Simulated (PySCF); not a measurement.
# HfHCl: single-point calculation

- system: HfHCl, multiplicity 3
- method: UKS-based PBE0, Hf def2-TZVP with ECP60, H def2-TZVP, Cl def2-TZVP; non-relativistic Hamiltonian with a scalar-relativistic core potential; density fitting (PySCF 2.14.0)

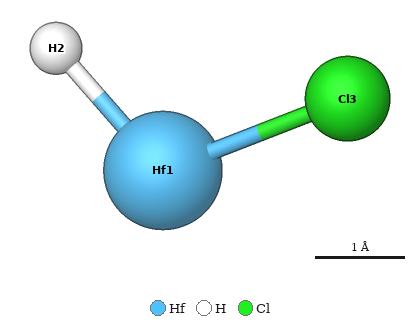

Figure 1. The structure (ball-and-stick view, seen at a tilt; atoms are numbered from 1 in the order of the input). Sticks mark near contacts. Bond lengths as drawn: Cl–Hf 2.51 Å and H–Hf 1.84 Å.

## Input file
```python
from pyscf import gto, scf, dft
mol = gto.M(atom='''
Hf     0.000000     0.000000     0.000000
H     -1.507200     0.000000     1.055400
Cl     2.056100     0.000000     1.439700''',
    basis={'Hf': 'def2-TZVP', 'H': 'def2-TZVP', 'Cl': 'def2-TZVP'},
    ecp={'Hf': 'def2-TZVP'},
    charge=0, spin=2)
mf = dft.UKS(mol, xc='PBE0')
mf.grids.atom_grid = (50, 194)
aux = {'Hf': 'def2-universal-JKFIT', 'H': 'def2-universal-JKFIT', 'Cl': 'def2-universal-JKFIT'}
mf = mf.density_fit(auxbasis=aux)
mf.conv_tol = 1e-08
mf.diis_space = 10
mf.max_cycle = 60
mf.init_guess = 'minao'
mf.verbose = 4
mf.kernel()
```

The script is an equivalent of the set-up of the self-consistent field. The run itself was carried out by a driver, which started from the orbitals of the step before it where there was one and computed the further properties.

Run on 2 threads of Arm Neoverse V1, 24 GiB of memory available, shared host.

Launch command:
```bash
OMP_NUM_THREADS=2 python axn.py task.json out
```

## What the program printed
```
init E= -490.659059864147
  alpha nocc = 16  HOMO = -0.286468499422536  LUMO = -0.280793731228451
  beta  nocc = 14  HOMO = -0.486212015225817  LUMO = -0.311351000145247
cycle= 1 E= -508.554992723013  delta_E= -17.9  |g|= 0.316  |ddm|= 3.49
  alpha nocc = 16  HOMO = -0.105051798553029  LUMO = 0.00711127890846468
  beta  nocc = 14  HOMO = -0.233848815315685  LUMO = -0.0662525502455679
  HOMO = -0.105051798553  LUMO = -0.0662525502456  gap/eV = 1.05578
cycle= 2 E= -508.573358518186  delta_E= -0.0184  |g|= 0.269  |ddm|= 0.886
  alpha nocc = 16  HOMO = -0.185039454418195  LUMO = -0.0561004285045651
  beta  nocc = 14  HOMO = -0.295320012073171  LUMO = -0.0958805209894332
  HOMO = -0.185039454418  LUMO = -0.0958805209894  gap/eV = 2.42614
cycle= 3 E= -508.612308816608  delta_E= -0.039  |g|= 0.0499  |ddm|= 0.366
  alpha nocc = 16  HOMO = -0.182768986131241  LUMO = -0.0506350096380725
  beta  nocc = 14  HOMO = -0.298927116682415  LUMO = -0.090769100859252
  HOMO = -0.182768986131  LUMO = -0.0907691008593  gap/eV = 2.50344
cycle= 4 E= -508.61455451519  delta_E= -0.00225  |g|= 0.0346  |ddm|= 0.0953
  alpha nocc = 16  HOMO = -0.187618006012606  LUMO = -0.0529257698081959
  beta  nocc = 14  HOMO = -0.301640387981482  LUMO = -0.091392123497936
  HOMO = -0.187618006013  LUMO = -0.0913921234979  gap/eV = 2.61844
cycle= 5 E= -508.615913779343  delta_E= -0.00136  |g|= 0.0109  |ddm|= 0.0503
  alpha nocc = 16  HOMO = -0.188338121507297  LUMO = -0.0517378273160358
  beta  nocc = 14  HOMO = -0.302917322395961  LUMO = -0.0886832906584525
  HOMO = -0.188338121507  LUMO = -0.0886832906585  gap/eV = 2.71175
cycle= 6 E= -508.616984408985  delta_E= -0.00107  |g|= 0.00909  |ddm|= 0.058
  alpha nocc = 16  HOMO = -0.191978861661154  LUMO = -0.0531342346989623
  beta  nocc = 14  HOMO = -0.306140457899142  LUMO = -0.0869339583940411
  HOMO = -0.191978861661  LUMO = -0.086933958394  gap/eV = 2.85842
cycle= 7 E= -508.618292564664  delta_E= -0.00131  |g|= 0.00665  |ddm|= 0.0873
  alpha nocc = 16  HOMO = -0.192610819240457  LUMO = -0.0529970854016582
  beta  nocc = 14  HOMO = -0.308916297335495  LUMO = -0.0849284054693189
  HOMO = -0.19261081924  LUMO = -0.0849284054693  gap/eV = 2.93019
cycle= 8 E= -508.619185489349  delta_E= -0.000893  |g|= 0.00413  |ddm|= 0.0881
  alpha nocc = 16  HOMO = -0.189989898057572  LUMO = -0.0525795213402544
  beta  nocc = 14  HOMO = -0.309717135548832  LUMO = -0.084152774313867
  HOMO = -0.189989898058  LUMO = -0.0841527743139  gap/eV = 2.87997
cycle= 9 E= -508.619576662279  delta_E= -0.000391  |g|= 0.00223  |ddm|= 0.0713
  alpha nocc = 16  HOMO = -0.192219817754502  LUMO = -0.0525637533182403
  beta  nocc = 14  HOMO = -0.311678978961958  LUMO = -0.0832703809441894
  HOMO = -0.192219817755  LUMO = -0.0832703809442  gap/eV = 2.96467
cycle= 10 E= -508.619663096469  delta_E= -8.64e-05  |g|= 0.00176  |ddm|= 0.0431
  alpha nocc = 16  HOMO = -0.190661671017152  LUMO = -0.0528195634433277
  beta  nocc = 14  HOMO = -0.311699651521213  LUMO = -0.0834365935160976
  HOMO = -0.190661671017  LUMO = -0.0834365935161  gap/eV = 2.91774
cycle= 11 E= -508.61967310408  delta_E= -1e-05  |g|= 0.000418  |ddm|= 0.00874
  alpha nocc = 16  HOMO = -0.190724730366433  LUMO = -0.0529244065879115
  beta  nocc = 14  HOMO = -0.31196463222538  LUMO = -0.0833771527027778
  HOMO = -0.190724730366  LUMO = -0.0833771527028  gap/eV = 2.92108
cycle= 12 E= -508.619675631329  delta_E= -2.53e-06  |g|= 0.000194  |ddm|= 0.00781
  alpha nocc = 16  HOMO = -0.190450609362335  LUMO = -0.0529909199437405
  beta  nocc = 14  HOMO = -0.31197007470174  LUMO = -0.0834187818869845
  HOMO = -0.190450609362  LUMO = -0.083418781887  gap/eV = 2.91248
cycle= 13 E= -508.619675818256  delta_E= -1.87e-07  |g|= 0.000186  |ddm|= 0.00174
  alpha nocc = 16  HOMO = -0.190635309617678  LUMO = -0.052991478239716
  beta  nocc = 14  HOMO = -0.312018025150663  LUMO = -0.0833923475590389
  HOMO = -0.190635309618  LUMO = -0.083392347559  gap/eV = 2.91823
cycle= 14 E= -508.619675866772  delta_E= -4.85e-08  |g|= 3.24e-05  |ddm|= 0.000672
  alpha nocc = 16  HOMO = -0.190614389598724  LUMO = -0.0529995734257133
  beta  nocc = 14  HOMO = -0.312015066126898  LUMO = -0.0833942323571575
  HOMO = -0.190614389599  LUMO = -0.0833942323572  gap/eV = 2.91761
cycle= 15 E= -508.619675873464  delta_E= -6.69e-09  |g|= 2.37e-05  |ddm|= 0.000327
  alpha nocc = 16  HOMO = -0.190640145101719  LUMO = -0.0530012671544259
  beta  nocc = 14  HOMO = -0.312019867896229  LUMO = -0.0833914483087837
  HOMO = -0.190640145102  LUMO = -0.0833914483088  gap/eV = 2.91839
```

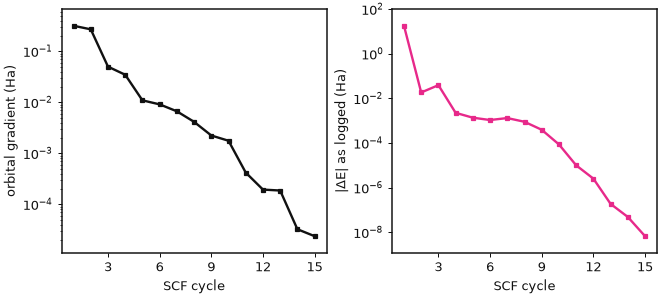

Figure 2. Convergence of the self-consistent field: orbital gradient and size of the energy change against the SCF cycle. The residual falls at every step.

```
Extra cycle  E= -508.619675874382  delta_E= -9.18e-10  |g|= 1.29e-05  |ddm|= 6.5e-05
converged SCF energy = -508.619675874382  <S^2> = 2.0035938  2S+1 = 3.0023949
```

## Key numbers

| quantity | value |
| --- | --- |
| outcome | converged |
| SCF energy | −508.619676 hartree |
| wall time | 12 s (CPU time 18 s) |
| peak memory | 0.35 GiB |
